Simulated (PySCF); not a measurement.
ZrF₂: frequency calculation

- system: ZrF₂, multiplicity 3
- method: UKS-based PBE0, Zr def2-TZVP with ECP28, F def2-TZVP; non-relativistic Hamiltonian with a scalar-relativistic core potential; density fitting (PySCF 2.14.0)

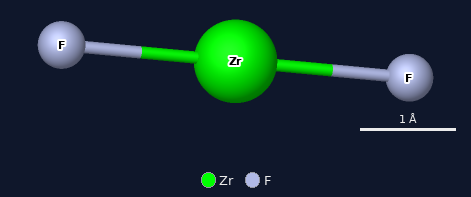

*The structure (ball-and-stick view, seen at a tilt). Sticks mark near contacts.*

Bond lengths as drawn: F–Zr 1.93 Å.

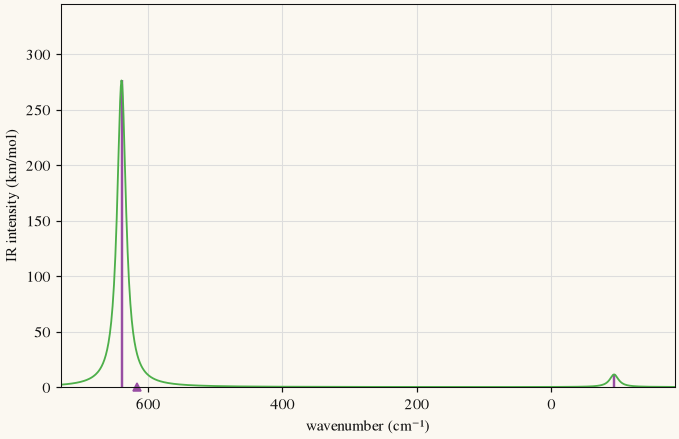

*Harmonic infrared spectrum, unscaled: sticks (degenerate modes added up, dark ones marked on the axis) with a Lorentzian envelope of 16 cm⁻¹ full width, scaled to the tallest stick; imaginary modes are drawn at negative wavenumbers.*

4 modes from 94i to 639 cm⁻¹, 2 imaginary beyond 8i (94i, 94i cm⁻¹): not a minimum. The strongest line is at 639 cm⁻¹ (276 km/mol). All modes, in cm⁻¹ (km/mol): 94i (5.7), 94i (5.7), 616 (0.0), 639 (276).

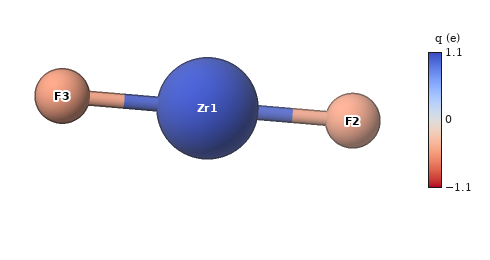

*Mulliken charges, as the colour of each atom (ball-and-stick view, seen at an oblique angle; atoms are numbered from 1 in the order of the input).*

By element: Zr +1.01 and F −0.50 e.

These pictures come from the run below.

### The input
```python
from pyscf import gto, scf, dft
mol = gto.M(atom='''
Zr     0.000000     0.000000     0.000000
F      0.000000     0.000000     1.933849
F     -0.000000    -0.000000    -1.933849''',
    basis={'Zr': 'def2-TZVP', 'F': 'def2-TZVP'},
    ecp={'Zr': 'def2-TZVP'},
    charge=0, spin=2)
mf = dft.UKS(mol, xc='PBE0')
mf.grids.atom_grid = (75, 302)
aux = {'Zr': 'def2-universal-JKFIT', 'F': 'def2-universal-JKFIT'}
mf = mf.density_fit(auxbasis=aux)
mf.conv_tol = 1e-09
mf.diis_space = 10
mf.max_cycle = 60
mf.verbose = 4
mf.kernel()
```

The script is an equivalent of the set-up of the self-consistent field. The run itself was carried out by a driver, which started from the orbitals of the step before it where there was one and computed the further properties.

Run as:
```bash
OMP_NUM_THREADS=4 python axn.py task.json out
```

### The program's output
```
init E= -246.710698195648
  alpha nocc = 16  HOMO = -0.205346742492898  LUMO = -0.0505416167243562
  beta  nocc = 14  HOMO = -0.399884505576279  LUMO = -0.0902479313985886
  HOMO = -0.205346742493  LUMO = -0.0902479313986  gap/eV = 3.13200
cycle= 1 E= -246.71069819561  delta_E= 3.8e-11  |g|= 1.33e-05  |ddm|= 1.43e-05
  alpha nocc = 16  HOMO = -0.205344869382563  LUMO = -0.050538400379616
  beta  nocc = 14  HOMO = -0.39988885515219  LUMO = -0.0902463166268874
  HOMO = -0.205344869383  LUMO = -0.0902463166269  gap/eV = 3.13199
cycle= 2 E= -246.71069819547  delta_E= 1.4e-10  |g|= 2.5e-05  |ddm|= 2.03e-05
  alpha nocc = 16  HOMO = -0.205345748285856  LUMO = -0.0505399284405165
  beta  nocc = 14  HOMO = -0.399885657528105  LUMO = -0.0902470657364376
  HOMO = -0.205345748286  LUMO = -0.0902470657364  gap/eV = 3.13199
cycle= 3 E= -246.710698195669  delta_E= -1.99e-10  |g|= 6.35e-07  |ddm|= 1.17e-05
  alpha nocc = 16  HOMO = -0.20534589222773  LUMO = -0.0505401771222211
  beta  nocc = 14  HOMO = -0.399885773554696  LUMO = -0.090247203930628
  HOMO = -0.205345892228  LUMO = -0.0902472039306  gap/eV = 3.13199
cycle= 4 E= -246.710698195669  delta_E= -1.71e-13  |g|= 6.12e-08  |ddm|= 9.4e-07
  alpha nocc = 16  HOMO = -0.205345889598406  LUMO = -0.0505401766068523
  beta  nocc = 14  HOMO = -0.399885762892794  LUMO = -0.0902472056899346
  HOMO = -0.205345889598  LUMO = -0.0902472056899  gap/eV = 3.13199
Extra cycle  E= -246.710698195669  delta_E= 1.71e-13  |g|= 2.76e-08  |ddm|= 7.93e-08
converged SCF energy = -246.710698195669  <S^2> = 2.0029353  2S+1 = 3.0019562
```

### Summary

```tsv
quantity	value
outcome	converged
total energy	−246.710698 hartree
⟨S²⟩	2.003
zero-point energy	0.002858 hartree
dipole moment	0.00 D
wavenumbers, lowest and highest	94i and 639 cm⁻¹
hardware	4 threads of AMD EPYC (Zen 3), 32 GiB of memory available, shared host
wall time	20 s (CPU time 83 s)
peak memory	1 GiB
```
